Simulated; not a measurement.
**Ge: single point**

The task, for Ge: 2 runs in a chain (single point).

Program: an electronic-structure code. Level of theory: DFT PBE, scalar-relativistic, plane waves, PAW, and further levels as typed in the inputs. These are calculated values, not measurements.

### Step 1. The structure to begin with

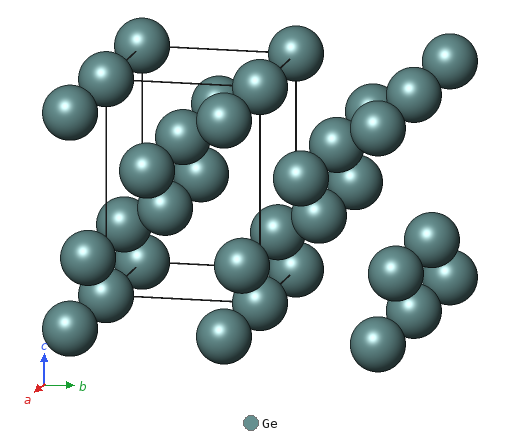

The starting structure, seen slightly off an axis (germanium teal). 2×2×1 cells are drawn. Atoms on the faces are drawn again on the opposite ones.

As a file:

```
Ge
1.0
     4.00081    0.00000    0.00000
     0.00000    4.00081    0.00000
     0.00000    0.00000    5.60142
Ge
4
Cartesian
  0.0000 0.0000 0.0000
  2.0004 0.0000 1.4004
  2.0004 2.0004 2.8007
  0.0000 2.0004 4.2011
```

### Step 2. Single point: Ge, no spin

input.yaml

```yaml
crystal:
  lattice:
    - [4.000810168, 0.0, 0.0]
    - [0.0, 4.000810168, 0.0]
    - [0.0, 0.0, 5.60142]
  atoms:
    - { symbol: Ge, position: [0.0, 0.0, 0.0] }
    - { symbol: Ge, position: [0.5, 0.0, 0.25] }
    - { symbol: Ge, position: [0.5, 0.5, 0.5] }
    - { symbol: Ge, position: [0.0, 0.5, 0.75] }
scf:
  occupations: { method: fixed }
  n_extra_bands: 4
output:
  write_density: true
  write_potential: true
  elf: true
  volumetric_format: npy
kpoints:
  mp_grid: { grid: [8, 8, 6] }
hamiltonian:
  xc: pbe
```

Launch:

```sh
$ dft run input.yaml --threads 4 --pin off --max-ram 11264MiB --backend cpu --events-out ev --progress --plain --runs-dir out
```

The log of the run (excerpt; [...] marks lines left out):

```text
Warning: RAYON_NUM_THREADS=4 ignored (pool sized by the plan → 4); use --threads N
scf.n_extra_bands = 4 over 28 filled bands (N_el = 56.0): the run solves 32 bands
[...]
Pseudopotentials: kind: paw
Pseudopotential: Ge, paw, valence charge 14, recommended cutoff 420 eV (normal), Ge.paw
Functional definition: PBE
[...]
Crystal: 4 atoms, lattice volume = 89.659 Å³
Basis set: ecut = 420 eV, 1755 PW (Γ)
Bands: 32, of which v1, the nominal top of the filled ones, is band 28 counted from 1 (27 counted from 0)
Symmetry: 32 space group operations
Space group: I41/amd (ITA 141), of the structure as read, at distance tolerance 4.5e-5 Å
k-points: 60 of 384
[...]
SCF iter   1: F=—  HF=-17179.852137 eV  |F-HF|=—  |Δ(HF+E_count)|=         —  Δρ=1.18e-3  dr2=1.22e-3  ethr=1.77e-3  ⟨swp⟩=4.9  Hψ=6388  notcnv=0  defer=90
[...]
SCF iter   6: F=-17179.850681 eV  HF=-17179.850681 eV  |F-HF|=1.20e-8  |Δ(HF+E_count)|=   7.09e-7  Δρ=3.79e-6  dr2=7.82e-9  ethr=1.79e-10  ⟨swp⟩=3.0  Hψ=7099  notcnv=0
[...]
SCF converged after 6 iterations
Free energy (F): -17179.850681 eV
[...]
E sigma→0 (E₀):  -17179.850681 eV
Fermi energy:    8.761160 eV
[...]
--- Band table (eV; the first three rows and the last of 60) ---
[...]
```

It took 1.6 s on 4 threads of Intel Xeon Platinum 8488C (Sapphire Rapids), shared host; peak memory 0.45 GiB.

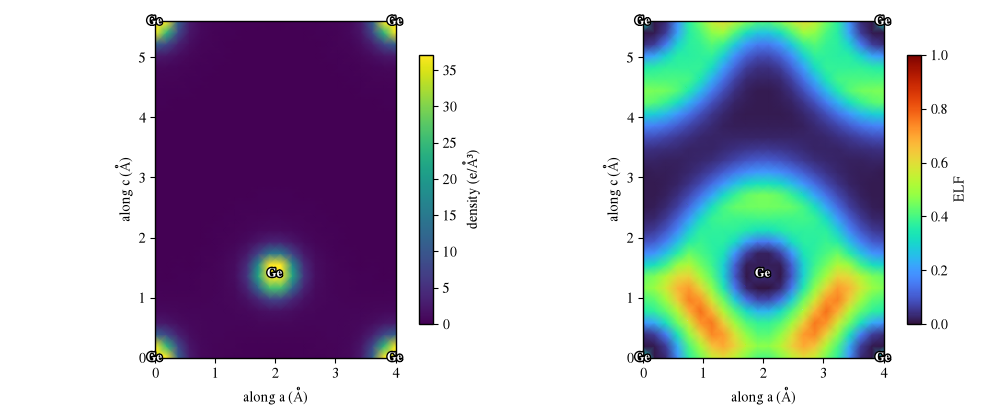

Density (left) and ELF (right) in a lattice plane of the grid's cell (edges 4.00 and 5.60 Å, at 0.000 of the third edge), which holds Ge. Only atoms in the plane are labelled; the density scale stops at 37.09 e/Å³. Both are smooth fields of the valence electrons: close to the nuclei they are not physical.

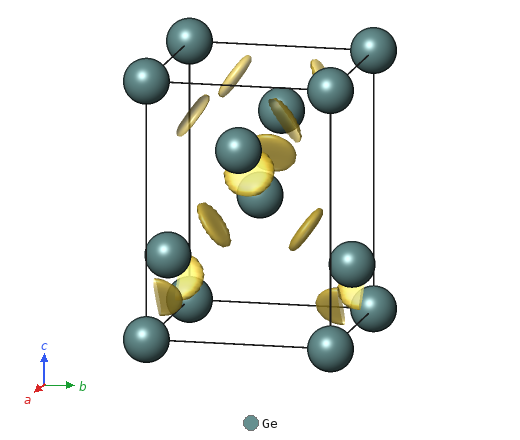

Surface of ELF = 0.71, drawn in one cell.

Outside the cores ELF peaks at 0.77 on the Ge–Ge line, 1.2 Å from Ge.

### Step 3. Single point: HSE06, mesh 6×6×4

It takes the final geometry of step 2.

input.yaml: that of step 2 with these lines changed.

```diff
@@ -13,10 +13,6 @@
   n_extra_bands: 4
-output:
-  write_density: true
-  write_potential: true
-  elf: true
-  volumetric_format: npy
+output: {}
 kpoints:
-  mp_grid: { grid: [8, 8, 6] }
+  mp_grid: { grid: [6, 6, 4] }
 hamiltonian:
-  xc: pbe
+  xc: hse06
```

Launch:

```sh
$ dft run input.yaml --threads 4 --pin off --max-ram 11264MiB --backend cpu --events-out ev --progress --plain --runs-dir out
```

The log of the run (excerpt; [...] marks lines left out):

```text
Warning: RAYON_NUM_THREADS=4 ignored (pool sized by the plan → 4); use --threads N
scf.n_extra_bands = 4 over 28 filled bands (N_el = 56.0): the run solves 32 bands
[...]
[... 2 set-up lines as earlier in the session ...]
Functional definition: HSE06
[...]
davidson cushion auto → on  (no smearing: the cushion is to keep the highest requested band from converging to the state above it; pin scf.eigensolver.cushion to override)
Crystal: 4 atoms, lattice volume = 89.659 Å³
Basis set: ecut = 420 eV, 1755 PW (Γ)
Bands: 32, of which v1, the nominal top of the filled ones, is band 28 counted from 1 (27 counted from 0)
[... 2 set-up lines as earlier in the session ...]
k-points: 30 of 144
[...]
hybrid outer 1: dexx = +2.174e-2 eV, tail = 1.59e-4 eV
[...]
Frozen-core exchange: fock
[...]
SCF iter   3: F=-17183.384041 eV  HF=-17183.384041 eV  |F-HF|=5.61e-9  |Δ(HF+E_count)|=   2.08e-6  Δρ=4.91e-6  dr2=2.17e-8  ethr=4.33e-10  ⟨swp⟩=4.4  Hψ=2689  notcnv=0
[...]
hybrid outer 2: dexx = +2.624e-6 eV, tail = 1.05e-7 eV, Δε = 5.73e-3 eV (about 2.55e-4 eV left of the loop's levels)
hybrid SCF converged: 2 outer / 9 inner (+5 warm-up), last move |dexx| = 2.62e-6 eV, tail = 1.05e-7 eV
Stability not checked: this state was not tested for a lower state beside it, because the functional holds exact exchange (a hybrid, or Hartree-Fock), whose exchange loop this test does not read (fock_operator; see scf.lower_state_search)
Free energy (F): -17183.384041 eV
Frozen-core exchange: fock
[...]
E sigma→0 (E₀):  -17183.384041 eV
Fermi energy:    8.454028 eV
[...]
--- Band table (eV; the first three rows and the last of 30) ---
[...]
  guard bands above this table: 3 of the run's 32 bands. The solve was not asked for them (output.publish_guard_bands: true or output.eigenvalues: true publishes all)
```

Wall time 14 s (4 threads of Intel Xeon Platinum 8488C (Sapphire Rapids), shared host); peak memory 2.7 GiB.

### Step 4. The runs side by side

```
step  level  k mesh  volume (Å³/atom)  pressure (GPa)  energy (eV)  gap on the mesh (eV)   time
   2    PBE   8×8×6             22.41             n/a   -17179.851                  0.07  1.6 s
   3  HSE06   6×6×4             22.41             n/a   -17183.384                  0.77   14 s
```

Totals of different systems or levels have different zeros; only balanced differences at one level mean anything.

**Reading.** The rows set the runs side by side; convergence of the settings was not tested in this session.
